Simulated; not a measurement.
## Single-point calculation, with input and output: Cs

Cs (Fm-3m, 1 atom in the cell), computed with DFT, PBEsol, PAW with the program's default frozen-core files, scalar-relativistic, no spin polarisation.

Its volume is 0.72 times that of the source entry. It belongs to a series of runs on one base structure; here: volume scaled by 0.716, to set the pressure.

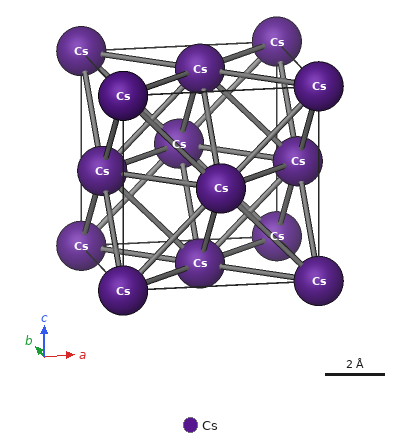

*The input geometry (ball-and-stick view of the cell 4 times as large as that of the calculation, set on its symmetry axes, seen slightly off an axis). An atom can appear more than once, as a periodic image.*

Near neighbours in the periodic cell (some may lie outside the picture): Cs has 12 Cs at 4.82 Å.

**The input**
```yaml
crystal:
  lattice:
    - [0.0, 3.4068025285, 3.4068025285]
    - [3.4068025285, 0.0, 3.4068025285]
    - [3.4068025285, 3.4068025285, 0.0]
  atoms:
    - { symbol: Cs, position: [0.0, 0.0, 0.0] }
kpoints:
  mp_grid: { grid: [10, 10, 10] }
scf:
  occupations: { method: fermi_dirac, width: 0.05 }
hamiltonian:
  xc: pbesol
  pseudopotentials: { kind: paw }
output:
  forces: true
  stress: true
  eigenvalues: true
```

Run on 1 thread of Intel Xeon @ 2.50GHz (Skylake/Cascade Lake), 192 GiB of memory available, shared host.

Run as:
```bash
dft run input.yaml --threads 1 --pin off --max-ram 3584MiB --backend cpu --events-out ev --progress --plain --runs-dir out
```

**Output**
```
Engine: dft, x86_64-unknown-linux-gnu
Pseudopotentials: kind: paw
Pseudopotential: Cs, paw, valence charge 9, recommended cutoff 420 eV (normal), Cs.paw
Functional definition: PBEsol
  exchange = pbesol_x
  correlation = pbesol_c
Crystal: 1 atoms, lattice volume = 79.081 Å³
Basis set: ecut = 420 eV, 1471 PW (Γ), exchange–correlation on 72×72×72 points (8 copies of the dense FFT grid, shifted against one another)
Bands: 9, of which v1, the nominal top of the filled ones, is band 5 counted from 1 (4 counted from 0)
Symmetry: 48 space group operations
Space group: Fm-3m (ITA 225), of the structure as read, at distance tolerance 4.3e-5 Å
k-points: 47 of 1000
Non-local potential: Cs, projectors of the file, l = 0: 3, l = 1: 2, l = 2: 2, l = 3: 2
PAW form: soft (Blöchl's): semilocal exchange-correlation on the pseudo side does not see the compensation charge
PAW frozen core: Cs, regenerated for the run's functional, and the local potential with it (the file was generated under x = pbe(κ = 0.804, μ = 0.2195149727645171), c = pbe(β = 0.06672455060314922))
PAW one-centre angular grid: Cs, 194 points (default); XC on 64 Gauss nodes
Initial density: superposition of atomic densities (neutral atoms: chi_scale 0, normalization atom), corrected by the library's trained network
Initial wavefunctions: pseudopotential atomic-orbital guess
Functional: x = pbesol(κ = 0.804, μ = 0.12345679012345678), c = pbesol(β = 0.046)
SCF iter   1: F=—  HF=-5585.716199 eV  |F-HF|=—  |Δ(HF+E_count)|=         —  Δρ=1.28e-3  dr2=1.17e-3  ethr=1.77e-3  ⟨swp⟩=6.0  Hψ=3644  notcnv=0
preconditioner: auto → Kerker (q_TF=auto, 1.899 Å⁻¹)  [metal: Δε(μ)=0.022 eV  Ē_g=11.444 eV  σ=0.050 eV  W_gap=0.11  n_scr=14 (ndim 8)  ℏωp=11.0 eV  f_vac=0.000  D(μ)=1.96/eV (n_scr^D=14)]
SCF iter   2: F=—  HF=-5585.716257 eV  |F-HF|=—  |Δ(HF+E_count)|=   5.83e-5  Δρ=6.58e-4  dr2=2.93e-4  ethr=1.30e-5  ⟨swp⟩=2.6  Hψ=1017  notcnv=0
SCF iter   3: F=—  HF=-5585.716241 eV  |F-HF|=—  |Δ(HF+E_count)|=   1.65e-5  Δρ=8.26e-5  dr2=6.11e-6  ethr=3.26e-6  ⟨swp⟩=2.2  Hψ=617  notcnv=0
SCF iter   4: F=—  HF=-5585.716245 eV  |F-HF|=—  |Δ(HF+E_count)|=   3.59e-6  Δρ=2.14e-5  dr2=9.52e-7  ethr=6.79e-8  ⟨swp⟩=2.7  Hψ=581  notcnv=0
SCF iter   5: F=—  HF=-5585.716245 eV  |F-HF|=—  |Δ(HF+E_count)|=   3.78e-7  Δρ=9.17e-6  dr2=1.61e-7  ethr=1.06e-8  ⟨swp⟩=1.6  Hψ=453  notcnv=0
SCF iter   6: F=-5585.716245 eV  HF=-5585.716245 eV  |F-HF|=2.42e-9  |Δ(HF+E_count)|=   4.14e-8  Δρ=1.67e-6  dr2=4.26e-9  ethr=1.11e-9  ⟨swp⟩=4.7  Hψ=1610  notcnv=0
SCF 1 converged in 6 iterations: F = -5585.716245 eV  dr2 = 4.26e-9
  greatest PAW one-centre occupation: 0.932 electrons in one spin orbital (limit 2), on the Cs atom at site 0 (counted from 0), in its partial waves of l = 0
```

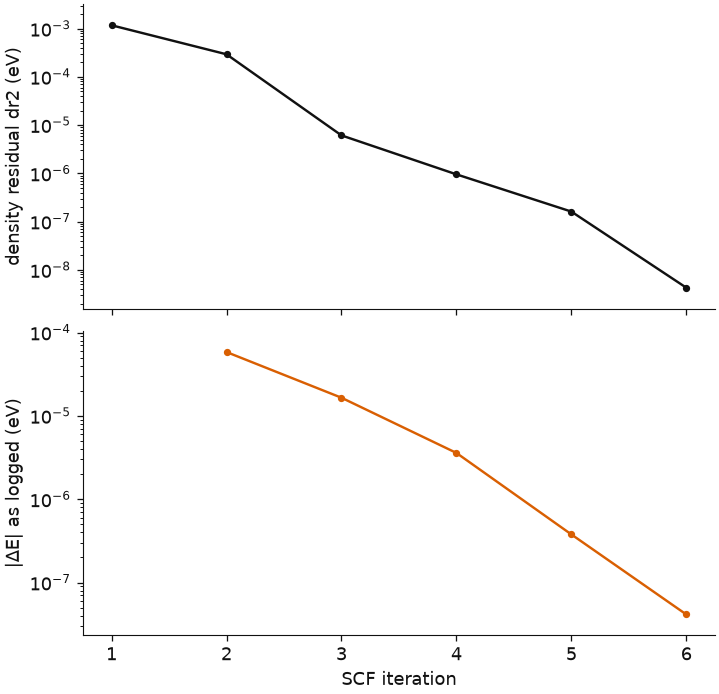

*Convergence of the self-consistent field: density residual dr2 and size of the energy change against the SCF iteration.*

The residual falls at every step.

```
SCF converged after 6 iterations
Free energy (F): -5585.716245 eV
Harris-Foulkes:  -5585.716245 eV  (|F-HF|=2.42e-9)
Internal energy: -5585.701207 eV  (E = F + TS)
E sigma→0 (E₀):  -5585.708726 eV
Entropy (-TS):   -0.015038 eV (-15.038 meV/atom)
Fermi energy:    4.043880 eV
--- Per-component energies (eV) ---
  E_band       = -74.406183
  E_kinetic    = 141.791153
  E_local      = -321.655916  (includes V_loc(G=0)·N_el)
  E_nonlocal   = 31.477305
  E_hartree    = 110.481066
  E_xc         = -171.865228
  E_vxc        = -125.056282  (∫ρ·V_xc dr)
  E_paw        = -4983.649221  (= ΣΔE_a)
  E_vpaw       = -21.923707  (= ΣTr[D̂ρ^β])
  E_aug_tail   = -0.000001  (compensation charges beyond the density's cutoff)
  E_ewald      = -392.424526
  E_core_change = 0.144160  (= ΣΔE_core)
  E_smearing   = -0.015038  (= −TS)
  E_closure    = 0.000000  (closes the sum)
  Σ components = -5585.716245   (vs F -5585.716245, Δ=0.00e0)
--- Forces (eV/Å), atoms counted from 1 ---
  atom   1  Cs     0.00000000    -0.00000000    -0.00000000
  max |Σ_I F_I| component: 4.31e-32 eV/Å
--- Stress (GPa, compression-positive) ---
        1.039159       0.000000      -0.000000
        0.000000       1.039159       0.000000
        0.000000      -0.000000       1.039159
  P = ⅓ Tr σ = 1.0392 GPa (10.392 kbar)
--- Band table (eV; the first three rows and the last of 47) ---
  k-point 0: bands = ["-19.6487", "-6.2450", "-6.2450", "-6.2450", "1.9982", "6.6868", "6.6868", "6.6868", "8.2369"]
  k-point 1: bands = ["-19.6455", "-6.2928", "-6.2506", "-6.2506", "2.1565", "6.4254", "6.7566", "6.7566", "8.0837"]
  k-point 2: bands = ["-19.6369", "-6.4136", "-6.2653", "-6.2653", "2.5879", "5.9551", "6.8433", "6.8433", "7.9594"]
  k-point 46: bands = ["-19.6032", "-6.5834", "-6.5013", "-6.4139", "4.5317", "5.2333", "5.6890", "6.8577", "9.5870"]
```

**Key numbers**

- outcome: converged
- space group (tolerance 0.01 Å): Fm-3m (225)
- electrons treated: 9
- free energy: −5585.7162 eV
- Fermi energy: 4.044 eV
- pressure: 1.04 GPa
- largest force (length of the vector): under 0.001 eV/Å
- wall time: 2.7 s
- peak memory: 0.42 GiB
